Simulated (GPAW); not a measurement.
# X-ray absorption near the C K edge of TiC

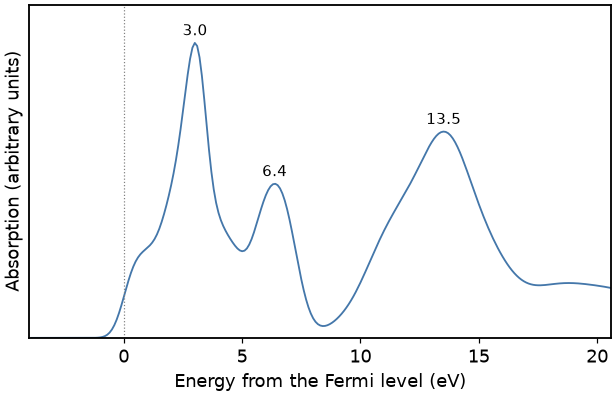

TiC (space group Fm3̄m, No. 225), a = 4.328 Å. Nearest to the absorbing atom are six Ti at 2.16 Å. The C K edge was computed with PBE in GPAW, from dipole transitions into the empty bands. One of the 16 atoms of the repeated cell carries a core hole, and the excited electron sits in the lowest empty state. The lines are broadened by a Gaussian of 0.9 eV full width that widens to 3.5 eV at 25 eV.

The curve peaks 3.0 eV above the Fermi level; further maxima stand at 6.4 eV and 13.5 eV (52 % and 70 % of its height). With holes 6.1 Å apart the shape may not be converged with the size of the cell. At the upper end the intensity may be too low, as the partial waves used there are incomplete.

Measured cost of the runs behind these results (GPAW, PBE, TiC, 16 atoms, cutoff 500 eV), all on 4 MPI ranks of Arm Neoverse V1, shared host:

| run | k-mesh | spectrum's k-mesh | empty bands | core hole | wall time |
| --- | --- | --- | --- | --- | --- |
| SCF | 5×5×5 | – | – | – | 1.8 min |
| core-level spectrum | 4×4×4 | 6×6×6 | 125 | XCH | 3.4 min |
